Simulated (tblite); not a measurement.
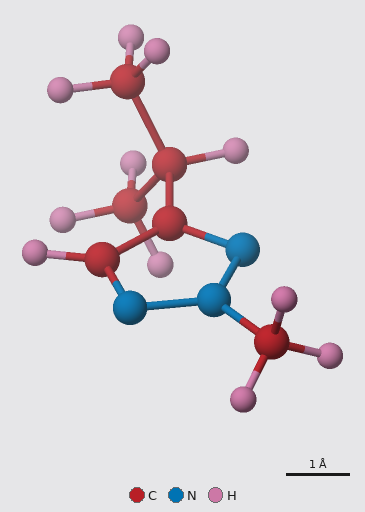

C6H11N3, before the relaxation. A ball-and-stick model, seen from a free direction.

These are results of GFN2-xTB geometry optimisation, gas phase (tblite), not measurements.

```xyz
20

C    -2.2240   -0.8031   -0.7266
C    -1.2402   -0.5319    0.3944
C    -1.8443    0.3783    1.4636
C     0.0535    0.0218   -0.1259
C     0.3052    1.2148   -0.8030
N     1.6020    1.3191   -1.0981
N     2.0880    0.1859   -0.5599
C     3.4916   -0.1496   -0.6462
N     1.2144   -0.6530    0.0383
H    -1.8103   -1.4791   -1.4693
H    -2.5183    0.1239   -1.2409
H    -3.1504   -1.2649   -0.3352
H    -1.0350   -1.4989    0.8998
H    -2.7583   -0.0647    1.8756
H    -1.1573    0.5638    2.2878
H    -2.1228    1.3595    1.0524
H    -0.3779    1.9993   -1.1092
H     4.0721    0.7610   -0.6755
H     3.7673   -0.7451    0.2282
H     3.6397   -0.7264   -1.5619
```

**What does the optimiser find from here?**

Over 28 geometry steps the energy falls by 0.208 eV. The atom that moves furthest after the best rigid fit is N6 (0.060 Å). Largest moves by element: N 0.060 Å, H 0.055 Å, C 0.031 Å. Some distances before and after: N6–N7 1.345 → 1.311 Å, C4–N9 1.353 → 1.329 Å, C1–H12 1.107 → 1.088 Å, N7–C8 1.446 → 1.431 Å. Bond angles that change, for instance: C4–N9–N7 101.0° → 105.2°, C3–C2–H13 105.9° → 109.1°, N6–N7–N9 117.8° → 114.7°. The run took 0.15 s on 1 thread of Arm Neoverse V2, with other jobs on the host.

History of the run:

| step | E − E(0), eV |
| --- | --- |
| 0 | 0.0000 |
| 1 | -0.1770 |
| 2 | -0.1919 |
| 3 | -0.1958 |
| 4 | -0.1995 |
| 5 | -0.2025 |
| 6 | -0.2038 |
| 7 | -0.2048 |
| 8 | -0.2055 |
| 9 | -0.2060 |
| 10 | -0.2065 |
| 11 | -0.2069 |
| 12 | -0.2072 |
| 13 | -0.2074 |
| 14 | -0.2076 |
| 15 | -0.2077 |
| 16 | -0.2078 |
| 17 | -0.2079 |
| 18 | -0.2080 |
| 19 | -0.2080 |
| 20 | -0.2081 |
| 21 | -0.2081 |
| 22 | -0.2082 |
| 23 | -0.2083 |
| 24 | -0.2083 |
| 25 | -0.2083 |
| 26 | -0.2084 |
| 27 | -0.2084 |
| 28 | -0.2084 |

The structure at the end:

```xyz
20

C    -2.2248   -0.7970   -0.7283
C    -1.2402   -0.5532    0.4168
C    -1.8453    0.3882    1.4595
C     0.0365    0.0090   -0.1111
C     0.2790    1.2077   -0.7977
N     1.5753    1.2795   -1.0623
N     2.0794    0.1797   -0.5577
C     3.4684   -0.1512   -0.6497
N     1.2052   -0.6114    0.0184
H    -1.7919   -1.4664   -1.4682
H    -2.4780    0.1411   -1.2174
H    -3.1395   -1.2461   -0.3484
H    -1.0002   -1.5092    0.8929
H    -2.7532   -0.0451    1.8730
H    -1.1421    0.5604    2.2713
H    -2.0935    1.3463    1.0080
H    -0.3943    1.9844   -1.0947
H     4.0465    0.7698   -0.6828
H     3.7423   -0.7441    0.2208
H     3.6653   -0.7317   -1.5539
```

The end point in the same view:

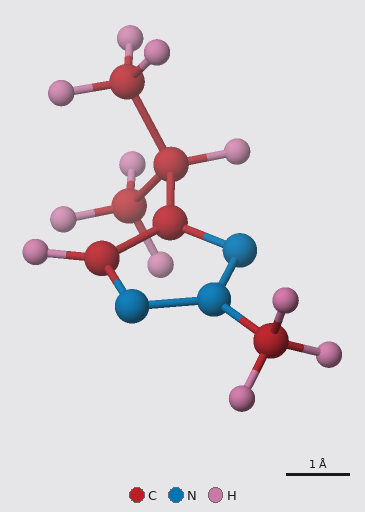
